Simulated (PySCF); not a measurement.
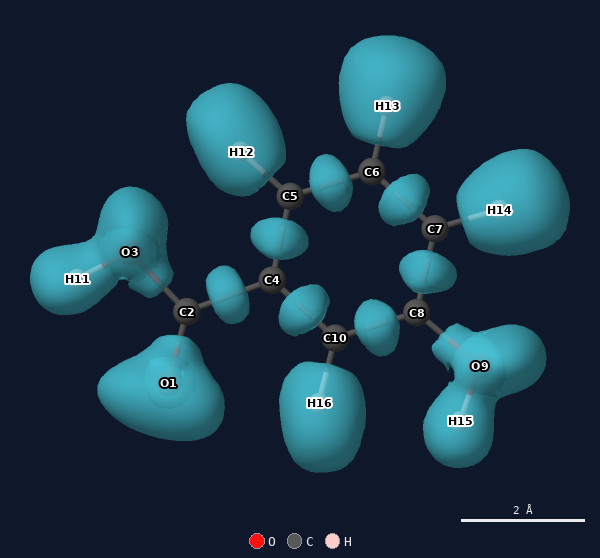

C$_{7}$H$_{6}$O$_{3}$. Isosurface of the ELF at 0.75 (cyan), seen across its widest extent. Only the valence region is drawn (cores and ρ < 0.01 e/Å³ removed).

Geometry: PBE0-D3(BJ)/ma-def2-SVP.

These are results of DFT single point, gas phase, functional wB97X (PySCF), not measurements.

| atom | x (Å) | y (Å) | z (Å) |
| --- | --- | --- | --- |
| O | 2.5947 | -1.4471 | 0.3226 |
| C | 2.1688 | -0.3674 | -0.0114 |
| O | 2.9765 | 0.6298 | -0.3998 |
| C | 0.7291 | -0.0045 | -0.0343 |
| C | 0.2834 | 1.2584 | -0.4334 |
| C | -1.0850 | 1.5269 | -0.4230 |
| C | -1.9986 | 0.5574 | -0.0226 |
| C | -1.5471 | -0.7069 | 0.3751 |
| O | -2.4734 | -1.6138 | 0.7551 |
| C | -0.1821 | -0.9856 | 0.3682 |
| H | 3.8831 | 0.2941 | -0.3477 |
| H | 1.0019 | 2.0162 | -0.7460 |
| H | -1.4482 | 2.5097 | -0.7314 |
| H | -3.0713 | 0.7593 | -0.0098 |
| H | -2.0460 | -2.4395 | 1.0050 |
| H | 0.2031 | -1.9627 | 0.6729 |

Describe the localisation domains.

Answer. At this value the surface marks out seven regions between bonded C–C atoms (shared pairs), four regions around hydrogen nuclei, one region on O in which the atom's valence shell and bonds are merged and two joined regions spread over several atoms (H, O), in which their bonds and any lone pairs are merged.

Values along some short contacts:
C–O (1.21 Å): the ELF peaks at about 0.85 between the atoms (a short, multiple covalent bond). C–C (1.39 Å): the ELF peaks at about 0.95 between the atoms; localised, covalent bonding.

Timing: the PySCF run behind this (16 atoms in its input) took 20 s (wall time) on one thread of Arm Neoverse V2, with a peak memory of 0.99 GiB. The host was shared with other jobs, which can slow a run.
